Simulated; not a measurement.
**CH$_{7}$AlO$_{3}$: geometry relaxation (part 2 of 2)**

CH$_{7}$AlO$_{3}$; RKS PBE0-D4/def2-TZVP. The geometry is a transition state displaced along its imaginary mode. The reaction was set up to form Al1–O6 and H2–H5 and to break Al1–H2 and H5–O6 (atoms counted from 1 in the order of the input); sticks are drawn by distance alone.

Geometry of the input (Å):
```
Al -0.6345  -0.5260  0.4446
H  0.1712  0.2486  1.9273
O  -1.0387  -2.1076  0.9295
O  -1.7374  0.5677  -0.2300
H  0.6360  0.2533  1.4273
O  1.0024  -0.1732  -0.0708
C  1.4254  0.7678  -1.0028
H  -1.7740  -2.6095  0.5774
H  -2.6909  0.5320  -0.2099
H  2.4617  1.0600  -0.7997
H  1.3763  0.3117  -1.9923
H  0.8024  1.6751  -1.0006
```

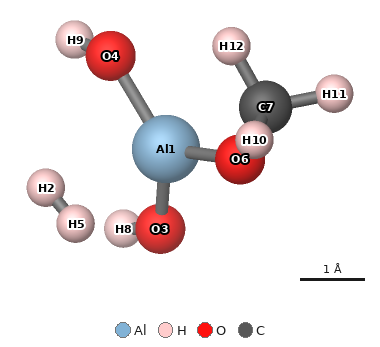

The geometry at step 14 of the log (ball-and-stick view, seen at a tilt; atoms are numbered from 1 in the order of the input).

**The program's output, continued**
```
relax step  27: F+E_penalty+E_count = -13885.14863276 eV  Δ(F+E_penalty+E_count) = -1.584e-6 eV  max|allowed force component| = 2.154e-3 eV/Å  Δτ_max = 0.0010 Å  (33 SCF iters, accepted)
1220 factors; their error is unknown
mean field -13884.97794904 eV, -510.2635280513 hartree, gradient 1.7e-5 eV, S^2 0.000000; 1 other end points of the search recorded, 0 dependent functions left out
the calculation of the forces begins
reference -13884.97798551 eV, -510.2635293913 hartree; 25, 25 occupied and 178, 178 virtual orbitals, 1220 factors
Total energy: -13885.14866922 eV, -510.2698019022 hartree
Atom 0 at    -0.592789    -0.608467     0.045630 Å, force    -0.000069     0.000629     0.000426 eV/Å
Atom 1 at    -0.130004     0.522546     2.095430 Å, force     0.001228    -0.002154     0.000489 eV/Å
Atom 2 at    -0.884650    -2.163568     0.642482 Å, force     0.000780    -0.001524     0.000272 eV/Å
Atom 3 at    -1.753896     0.622069    -0.074934 Å, force    -0.000235     0.001237     0.000002 eV/Å
Atom 4 at     0.250457    -0.111173     2.236883 Å, force    -0.001232     0.002125    -0.000627 eV/Å
Atom 5 at     0.918223    -0.335094    -0.627980 Å, force    -0.000379    -0.000872    -0.000514 eV/Å
Atom 6 at     1.513058     0.769461    -1.241775 Å, force     0.000582     0.001116    -0.000161 eV/Å
Atom 7 at    -1.722683    -2.456617     0.991510 Å, force    -0.000565     0.000789    -0.000217 eV/Å
Atom 8 at    -2.669718     0.541195     0.179730 Å, force     0.000052    -0.000801     0.000081 eV/Å
Atom 9 at     2.350490     1.135227    -0.636633 Å, force    -0.000450     0.000131    -0.000269 eV/Å
Atom 10 at     1.909616     0.484310    -2.222114 Å, force     0.000014    -0.000118     0.000603 eV/Å
Atom 11 at     0.811895     1.600012    -1.388226 Å, force     0.000273    -0.000560    -0.000085 eV/Å
Dipole moment:    -0.435290     0.135633     0.257605 e Å
```

**Trajectory as extended XYZ (Å, eV, eV/Å), 9 of the 27 frames kept, from step=1 to step=27**
```
12
Properties=species:S:1:pos:R:3:forces:R:3 step=1 energy=-13884.29716
Al   -0.6345   -0.5260    0.4446    0.3516  -0.4719  -1.1512
H     0.1712    0.2486    1.9273   -3.2151   0.1280   4.0733
O    -1.0387   -2.1076    0.9295    0.0726   0.2785   0.0487
O    -1.7374    0.5677   -0.2300   -0.0801   0.1100   0.1574
H     0.6360    0.2533    1.4273    2.8890   0.2621  -2.2772
O     1.0024   -0.1732   -0.0708   -0.3608  -0.5710  -0.3288
C     1.4254    0.7678   -1.0028   -0.0137   0.0365  -0.3139
H    -1.7740   -2.6095    0.5774    0.1113   0.1540   0.1121
H    -2.6909    0.5320   -0.2099    0.0779  -0.0347   0.0695
H     2.4617    1.0600   -0.7997   -0.0189  -0.0414  -0.0245
H     1.3763    0.3117   -1.9923    0.1311   0.2430  -0.3199
H     0.8024    1.6751   -1.0006    0.0551  -0.0931  -0.0455
12
Properties=species:S:1:pos:R:3:forces:R:3 step=4 energy=-13885.04887
Al   -0.5328   -0.5130    0.2687   -0.4896  -0.3834  -0.3019
H    -0.2143    0.1238    2.2975    0.3711   0.0298  -0.3836
O    -0.8989   -2.0575    0.8503    0.1287  -0.0024   0.1546
O    -1.7112    0.6052   -0.2017   -0.0115   0.1836   0.0292
H     0.4010    0.2281    1.8374   -0.2325   0.0891   0.5868
O     1.0138   -0.2301   -0.3021    0.2729  -0.0639   0.1269
C     1.4759    0.7581   -1.1679    0.0945   0.0130  -0.0143
H    -1.7244   -2.5008    0.6918   -0.1634  -0.0974   0.0090
H    -2.6472    0.5246   -0.0495   -0.0925  -0.0054   0.0349
H     2.4969    1.0332   -0.8895    0.0446   0.0907  -0.0411
H     1.4944    0.3736   -2.1909    0.0426   0.0822  -0.1332
H     0.8469    1.6547   -1.1442    0.0353   0.0642  -0.0673
12
Properties=species:S:1:pos:R:3:forces:R:3 step=7 energy=-13885.12547
Al   -0.5683   -0.5928    0.1349    0.2342   0.0739  -0.1973
H    -0.2703    0.1287    2.2676    0.0138   0.0065   0.0181
O    -0.8946   -2.1310    0.7604   -0.0289   0.0399  -0.0145
O    -1.7243    0.6102   -0.1704   -0.0871  -0.0602   0.0583
H     0.4010    0.2523    1.9476    0.0335   0.0245   0.0366
O     0.9776   -0.2908   -0.4652   -0.0708  -0.1109   0.1014
C     1.5087    0.7700   -1.2029   -0.0455   0.0149   0.0060
H    -1.7837   -2.4436    0.9064   -0.0298  -0.0659   0.0300
H    -2.6453    0.5132    0.0582   -0.0701   0.0562  -0.0158
H     2.4709    1.0742   -0.7799    0.0276   0.0163   0.0193
H     1.6815    0.4658   -2.2397    0.0221  -0.0210  -0.0448
H     0.8468    1.6437   -1.2170    0.0011   0.0259   0.0027
12
Properties=species:S:1:pos:R:3:forces:R:3 step=11 energy=-13885.01638 accepted=F
Al   -0.6221   -0.6353   -0.0249    0.3761   0.3367   0.6807
H    -0.2467    0.3839    2.1433    0.1119  -0.0118  -0.0071
O    -0.8838   -2.1296    0.7237   -0.4064  -0.2326  -0.2231
O    -1.7383    0.6526    0.0124   -0.4340  -0.3137  -0.3062
H     0.4286    0.0778    2.0097   -0.0530   0.0526   0.0826
O     0.9453   -0.3302   -0.5648   -0.4250  -0.7489  -0.4087
C     1.5162    0.7478   -1.2304   -0.0608   0.6800   0.8145
H    -1.7526   -2.4471    0.9816    0.3010   0.0955  -0.0561
H    -2.6858    0.4962    0.0766    0.3524   0.1438  -0.0012
H     2.3714    1.0667   -0.6212    0.1167   0.1898  -0.3086
H     1.8647    0.5333   -2.2434   -0.0871  -0.2918  -0.0241
H     0.8031    1.5838   -1.2627    0.2081   0.1005  -0.2427
12
Properties=species:S:1:pos:R:3:forces:R:3 step=14 energy=-13885.14582
Al   -0.6043   -0.6175    0.0512    0.0048   0.0103  -0.0048
H    -0.2023    0.4695    2.1395    0.0236  -0.0072  -0.0108
O    -0.9064   -2.1755    0.6338   -0.0114  -0.0045   0.0002
O    -1.7660    0.6136   -0.0679    0.0034  -0.0117   0.0007
H     0.4202    0.0471    2.1032   -0.0248   0.0064   0.0113
O     0.9154   -0.3466   -0.6069   -0.0055   0.0043  -0.0049
C     1.5124    0.7620   -1.2126   -0.0009  -0.0023   0.0114
H    -1.7470   -2.4649    0.9801    0.0096   0.0020  -0.0003
H    -2.6935    0.5126    0.1315    0.0008   0.0033   0.0030
H     2.3821    1.0876   -0.6306   -0.0009   0.0025  -0.0036
H     1.8622    0.4988   -2.2165    0.0012  -0.0026  -0.0002
H     0.8272    1.6134   -1.3048    0.0001  -0.0005  -0.0019
12
Properties=species:S:1:pos:R:3:forces:R:3 step=17 energy=-13885.14832
Al   -0.5982   -0.6156    0.0445   -0.0053   0.0053  -0.0009
H    -0.1596    0.5257    2.0904    0.0004   0.0005  -0.0012
O    -0.8925   -2.1726    0.6345    0.0015  -0.0011   0.0007
O    -1.7601    0.6157   -0.0663    0.0029  -0.0011  -0.0022
H     0.3113   -0.0520    2.1946   -0.0022  -0.0030   0.0025
O     0.9124   -0.3430   -0.6303    0.0015  -0.0018   0.0001
C     1.5143    0.7658   -1.2292    0.0012   0.0013  -0.0010
H    -1.7288   -2.4622    0.9905    0.0007   0.0001   0.0004
H    -2.6803    0.5257    0.1687    0.0006   0.0002   0.0023
H     2.3676    1.1041   -0.6303    0.0002   0.0004   0.0003
H     1.8895    0.4976   -2.2226    0.0011  -0.0010  -0.0005
H     0.8245    1.6106   -1.3446   -0.0027   0.0001  -0.0005
12
Properties=species:S:1:pos:R:3:forces:R:3 step=21 energy=-13885.14845
Al   -0.5963   -0.6123    0.0431    0.0017  -0.0022   0.0072
H    -0.1593    0.5203    2.0922    0.0061  -0.0021   0.0013
O    -0.8887   -2.1681    0.6380    0.0021   0.0013  -0.0043
O    -1.7594    0.6175   -0.0702    0.0038  -0.0011  -0.0025
H     0.2919   -0.0712    2.2067   -0.0060   0.0034   0.0000
O     0.9149   -0.3402   -0.6306    0.0004   0.0028  -0.0027
C     1.5154    0.7671   -1.2339    0.0000   0.0009  -0.0002
H    -1.7254   -2.4557    0.9946   -0.0035  -0.0044   0.0016
H    -2.6769    0.5275    0.1752   -0.0029   0.0026   0.0001
H     2.3660    1.1113   -0.6345   -0.0017  -0.0002  -0.0002
H     1.8944    0.4945   -2.2247   -0.0001  -0.0009   0.0005
H     0.8232    1.6091   -1.3558    0.0002  -0.0002  -0.0010
12
Properties=species:S:1:pos:R:3:forces:R:3 step=24 energy=-13885.14862
Al   -0.5936   -0.6096    0.0454   -0.0015   0.0000  -0.0006
H    -0.1379    0.5239    2.0932   -0.0022   0.0040  -0.0009
O    -0.8855   -2.1652    0.6412    0.0003  -0.0005   0.0005
O    -1.7556    0.6204   -0.0735    0.0010   0.0000   0.0001
H     0.2607   -0.0997    2.2287    0.0022  -0.0042   0.0014
O     0.9172   -0.3366   -0.6289   -0.0008  -0.0006   0.0015
C     1.5139    0.7688   -1.2393    0.0012   0.0013  -0.0019
H    -1.7231   -2.4571    0.9922    0.0003   0.0004  -0.0004
H    -2.6720    0.5368    0.1782    0.0004   0.0001   0.0001
H     2.3565    1.1268   -0.6368   -0.0011  -0.0002   0.0003
H     1.9035    0.4878   -2.2236    0.0002   0.0003   0.0002
H     0.8160    1.6036   -1.3768   -0.0001  -0.0004  -0.0002
12
Properties=species:S:1:pos:R:3:forces:R:3 step=27 energy=-13885.14863
Al   -0.5928   -0.6085    0.0456   -0.0001   0.0006   0.0004
H    -0.1300    0.5225    2.0954    0.0012  -0.0022   0.0005
O    -0.8847   -2.1636    0.6425    0.0008  -0.0015   0.0003
O    -1.7539    0.6221   -0.0749   -0.0002   0.0012   0.0000
H     0.2505   -0.1112    2.2369   -0.0012   0.0021  -0.0006
O     0.9182   -0.3351   -0.6280   -0.0004  -0.0009  -0.0005
C     1.5131    0.7695   -1.2418    0.0006   0.0011  -0.0002
H    -1.7227   -2.4566    0.9915   -0.0006   0.0008  -0.0002
H    -2.6697    0.5412    0.1797    0.0001  -0.0008   0.0001
H     2.3505    1.1352   -0.6366   -0.0004   0.0001  -0.0003
H     1.9096    0.4843   -2.2221    0.0000  -0.0001   0.0006
H     0.8119    1.6000   -1.3882    0.0003  -0.0006  -0.0001
```

**Key numbers**

```csv
quantity,value
outcome,converged
total energy,−13885.1487 eV
mean-field energy,−13884.9780 eV
dispersion energy,−0.1707 eV
SCF solution under orbital rotations,stable
largest force (length of the vector) at the end,0.003 eV/Å
dipole moment,2.52 D
hardware,"8 threads of Intel Xeon @ 2.50GHz, 31 GiB of memory available, shared host"
wall time,52 s (CPU time 5.4 min)
peak memory,0.55 GiB
```
